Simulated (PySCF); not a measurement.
CH10N2OSi3

Input file:

```
{"job": {"kind": "nmr", "xc": "PBE0", "basis": "pcSseg-1"}, "charge": 0, "multiplicity": 1}
C     -1.275369     1.689234     0.138548
N     -0.235543     0.690767     0.212861
Si     1.442230     1.115569     0.003059
Si     2.215711    -1.037740     0.240735
O      0.753318    -1.768508     0.377422
Si    -0.671536    -0.982251     0.342637
N     -1.497990    -1.510377    -1.072640
H     -1.620453     1.829902    -0.890549
H     -2.130473     1.389228     0.744962
H     -0.906741     2.646122     0.507224
H      1.618431     1.782573    -1.302310
H      1.744061     2.131077     1.030614
H      2.849333    -1.698972    -0.904366
H      2.921489    -1.414702     1.470265
H     -1.315085    -1.230522     1.633236
H     -2.405405    -1.122515    -1.267961
H     -1.492977    -2.496854    -1.273646
```

Command:

```sh
OMP_NUM_THREADS=1 python probes_run.py task.json out
```

Geometry: GFN2-xTB.

These are results of PBE0/pcSseg-1, SCF density, gas phase, non-relativistic (PySCF), not measurements.

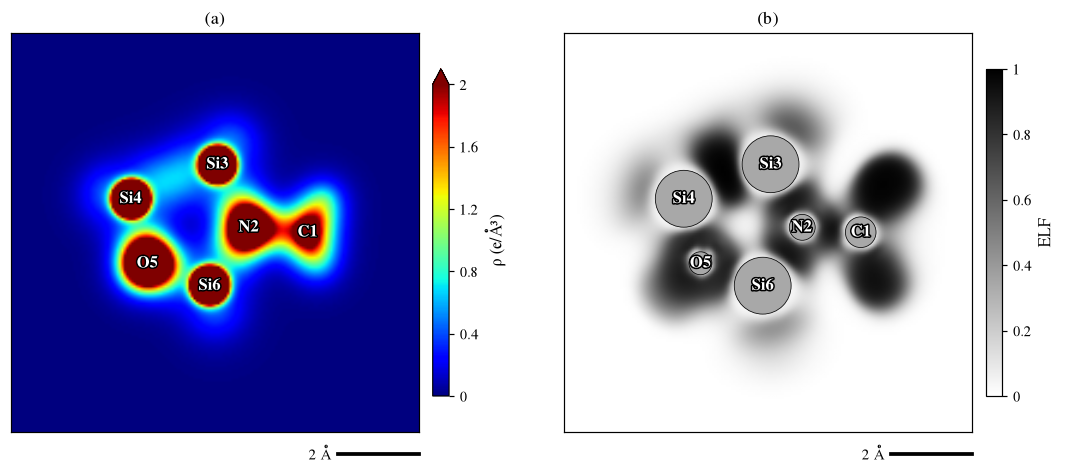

Figure 1. (a) electron density; (b) ELF on the plane of atoms N2, Si6 and O5. Grey discs cover the atomic cores in the ELF map.

**What do the fields say about this system?**

- The section cuts through C, N, Si and O sites.
- C–N (1.44 Å): ρ is about 1.9 e/Å³ halfway; the ELF peaks at about 0.90 between the atoms: a covalent bond.
- Si–O (1.63 Å): ρ is about 1.2 e/Å³ halfway; the ELF peaks at about 0.85 between the atoms, as expected for a polar covalent bond.
- Si–N (1.74 Å): ρ at the midpoint is about 1 e/Å³; the ELF peaks at about 0.90 between the atoms (a polar covalent bond).
- Si–Si (2.30 Å): ρ is about 0.69 e/Å³ halfway; the ELF peaks at about 1 between the atoms, as expected for localised, covalent bonding.
- The ELF also peaks beside O5, away from the bonds: lone-pair regions.

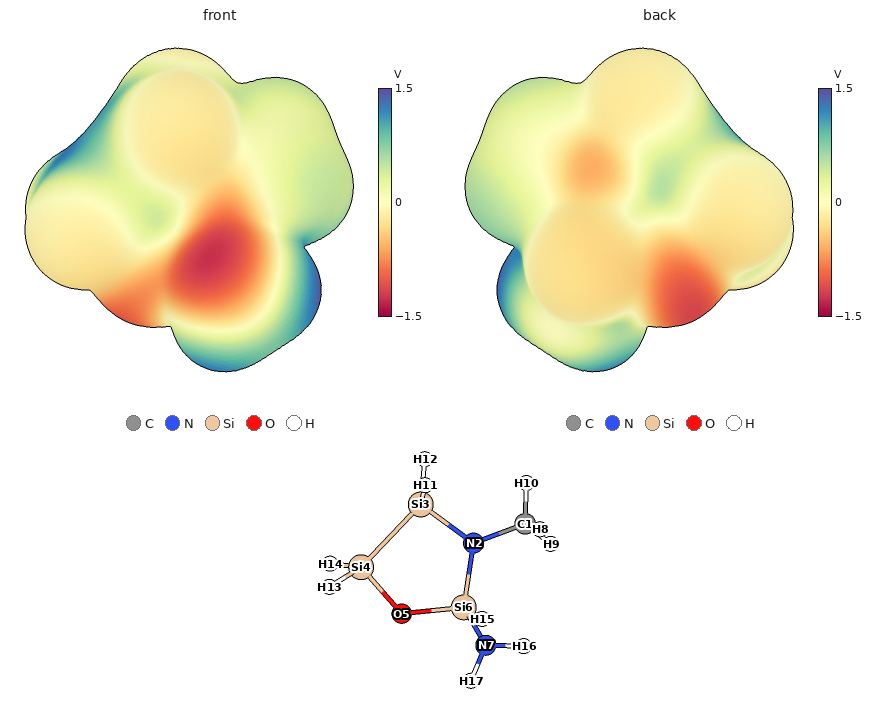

Figure 2. The molecular electrostatic potential painted on the density surface at 0.001 e/bohr³, seen from the front and from behind; the colour scale runs from red (negative) to blue (positive). The bare structure is drawn below in the same view.

**Which sites attract a positive test charge, and which a negative one?**

A positive charge is drawn to the negative regions and a negative charge to the positive ones. The most negative region (about −1.2 V, or −28 kcal/mol for a unit charge) lies over N7, the most positive (about +1.4 V, or +32 kcal/mol for a unit charge) over H16. N7 is a likely acceptor of a hydrogen bond.

**How polar is the molecule by this calculation?**

Its dipole moment is 1.54 D.

Run time: the PBE0/pcSseg-1 NMR shielding run behind this (17 atoms in its input) took 29 s (wall time) on one thread of Intel Xeon 6975P-C, with a peak memory of 0.85 GiB. The host was shared with other jobs, which can slow a run.
